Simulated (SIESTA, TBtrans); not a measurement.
# 5 layers of MgO(001) between ordered FeCo, Co at both faces (100) leads (relaxed at zero bias, lead layers held): electron transport, part 5 of 5

Which level of theory is enough for the transmission of 5 layers of MgO(001) between ordered FeCo, Co at both faces (100) leads (relaxed at zero bias, lead layers held)? The current runs along the third cell vector; the first and last atoms are layers of the leads.

SIESTA 5.4.2 and TBtrans 5.4.2; PBE, numerical atomic orbitals (DZP), PseudoDojo norm-conserving files converted to PSML; other levels are named step by step (the session's first sound run).

So far, conductance (G₀): step 5 (T(E) at 0 V, case PBE, DZP, periodic) 2.1e-4.

## Step 7: Transmission at zero bias, case basis SZP

This step: PBE, numerical atomic orbitals (SZP), PseudoDojo norm-conserving files converted to PSML; Hamiltonian of the periodic cell between leads' self-energies (TBtrans 5.4.2).

Input file TBT.fdf:

```
TS.Voltage 0 eV
TBT.HS DEV.TSHS
%block TBT.k
  18 0 0 0.0
  0 18 0 0.0
  0 0 1 0.0
%endblock TBT.k
%block TBT.Contour.line
  from -1.02 eV to 1.02 eV
  delta 0.04 eV
  method mid-rule
%endblock TBT.Contour.line
TBT.T.Bulk true
TBT.DOS.Gf true
TBT.T.Eig 0
TBT.Elecs.Eta 0.0001 eV
%include DEV.fdf
```

Command:

```
> OMP_NUM_THREADS=1 mpirun -n 4 tbtrans TBT.fdf > szp.tbt0.out
```

What it wrote:

```text
[set-up: chosen lines alone; mixer, timer, moment and ruler lines and repeats of a warning are left out throughout]
                           *  WELCOME TO TBtrans  *
reinit: Reading from file TBT.fdf
reinit: System Label: DEV
tbt: Number of transport k-points = 164
tbt: Electronic temperature (reference)             =  300.0000 K
tbt: No applied bias
tbt:           >> Electrodes <<
tbt: >> Left
tbt:   Chemical shift                               =    0.000000 eV
tbt:   Electronic temperature                       =  300.000000 K
[...]
Left principal cell is perfect!
 Right principal cell is perfect!
Region (15): [A]-device
  [ 7 -- 21 ]
  [ 1 -- 6 ]
  [ 22 -- 27 ]
  [ 18 -- 21 ]
Region (3): [TRI] device region
tbt: [memory] sum of electrode and sparse: 7.117 MB
tbt: Estimated file size of DEV.TBT_UP.nc: 9.869 MB
[...]
Currents (ensure entire Fermi function window):
Left -> Right, V [V] / I [A]:  0.00000     V /  0.00000     A
Left -> Right, V [V] / P [W]:  0.00000     V /  0.00000     W
[...]
tbt: Estimated file size of DEV.TBT_DN.nc: 9.869 MB
[...]
Currents (ensure entire Fermi function window):
Left -> Right, V [V] / I [A]:  0.00000     V /  0.00000     A
Left -> Right, V [V] / P [W]:  0.00000     V /  0.00000     W
```

Elapsed: 2.9 min, on 4 MPI ranks of Arm Neoverse V2, shared host; peak memory 0.27 GiB.

Numbers from this step:

```yaml
transmission_of_spin_up: 9.28e-4
transmission_of_spin_down: 5.65e-7
open_channels_spin_up: 1.219
open_channels_spin_down: 0.6681
conductance: 4.63e-4 G₀
conductance_per_area: 4.40e11 S/m²
thermopower: -6.133 μV/K
```

Each spin. Transmission against energy, zero at the Fermi level:

```
energy (eV)       up    down
     -1.000   5.9e-5  3.9e-4
     -0.960   4.4e-4  5.1e-4
     -0.920   5.4e-4  1.2e-4
     -0.800   3.5e-4  5.2e-6
     -0.640  0.00241  3.9e-8
     -0.600   4.0e-4  9.8e-8
     -0.400   5.6e-4  5.0e-7
     -0.200   7.5e-4  2.4e-7
      0.000   9.3e-4  5.6e-7
      0.200  0.00106  1.9e-6
      0.400  0.00114  2.8e-6
      0.600  0.00121  1.2e-5
      0.800  0.00128  1.2e-5
      1.000  0.00138  1.6e-5
```

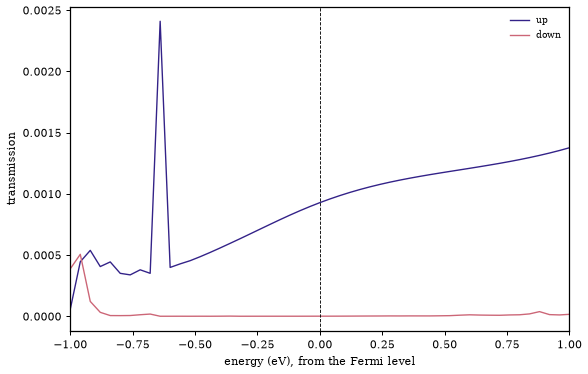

Transmission, plotted against energy.

The conductance is 4.6e-4 G0, 2.2 times that of the case PBE, DZP, periodic. The thermopower is negative, since T(E) rises through the Fermi level. Per area that is a resistance of 2.27 Ω µm².

## Step 8: Levels compared

This step: transmission of one junction over levels of basis, functional and code, with cost (SIESTA post-processed).

The levels are set side by side. They share one geometry, unless a row names other leads, so they differ by the settings that each row names.

Times from shared hosts. Ladder, by row:

```csv
level,program,"T at E_F, sum over listed spins",conductance (G0),r.m.s. of T(E) from the first row,"core-minutes, all zero-bias steps"
"PBE, DZP, periodic",TBtrans,4.30e-4,2.14e-4,0,80.2
basis SZP,TBtrans,9.29e-4,4.63e-4,6.23e-4,30.59
```

1e-10 stands for smaller values and for energies where a level's lead has no channel. Transmission against energy, zero at the Fermi level:

```
energy (eV)  PBE, DZP, periodic  basis SZP
     -1.000              5.5e-5     4.5e-4
     -0.880              8.5e-5     4.4e-4
     -0.760              1.5e-4     3.4e-4
     -0.680              2.8e-4     3.7e-4
     -0.640              1.9e-4    0.00241
     -0.520              2.3e-4     4.5e-4
     -0.400              2.7e-4     5.6e-4
     -0.280              3.2e-4     6.7e-4
     -0.160              3.7e-4     7.9e-4
     -0.040              4.2e-4     9.0e-4
      0.000              4.3e-4     9.3e-4
      0.040              4.4e-4     9.6e-4
      0.160              4.7e-4    0.00104
      0.280              4.9e-4    0.00110
      0.400              5.1e-4    0.00114
      0.520              5.3e-4    0.00119
      0.640              5.3e-4    0.00123
      0.760              5.5e-4    0.00127
      0.880              5.7e-4    0.00135
      1.000              6.1e-4    0.00139
```

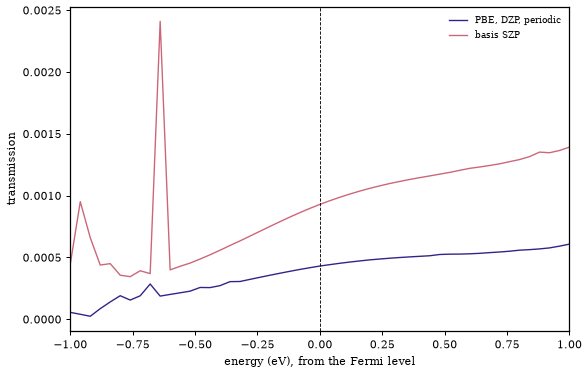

Transmission against energy.

## Step 9: What came out

```yaml
conductance_pbe_dzp_periodic: 2.1e-4 G₀
conductance_basis_szp: 4.6e-4 G₀
largest_force_component_left_on_a_free_atom_in_the_relaxation_shown_at_its_settings: 0.0889 eV/Å
```

What this shows: The conductance is 2.1e-4 G0 by PBE, DZP, periodic and spans 2.1e-4 (PBE, DZP, periodic) to 4.6e-4 G0 (basis SZP) over the 2 levels of the ladder counted here; side tests aren't counted. So the choice decides the result. In the case PBE, DZP, periodic the junction passes 0.022 % of what the lead's channels allow, which is tunnelling. Its spin polarisation (up − down)/(up + down) at the Fermi level is 100 %, and it runs from 100 to 100 % within 0.08 eV. Among rungs that give a conductance the cost spans 31 to 80 core-minutes on shared hosts, where costs within about 30 % count as alike and the number of cycles enters too; no other level comes within 10 % of the conductance by PBE, DZP, periodic. The transverse mesh and the energy step were not refined, so the conductance is not shown to be converged. The barrier is strained to the lead's lattice, with one termination and registry; semilocal functionals give it too small a gap. Of the session's 8 records, 1 is not shown: repeated electrode runs and relaxations, cycles of the same form as earlier ones, some side tests of settings, or summaries that rest on unsound runs.

[Logs are printed without paths, hosts, clocks, repeated set-up lines and the standing remarks that a program may print on its own settings, such as how far it seeks lower states.]

[Hosts, paths, dates, database ids (printed as entryN), source tags and the programs' standing remarks are cut or masked in the printed files.]

[The hand estimate by Mott's formula is printed only where it lies within 25 % of the full integral.]
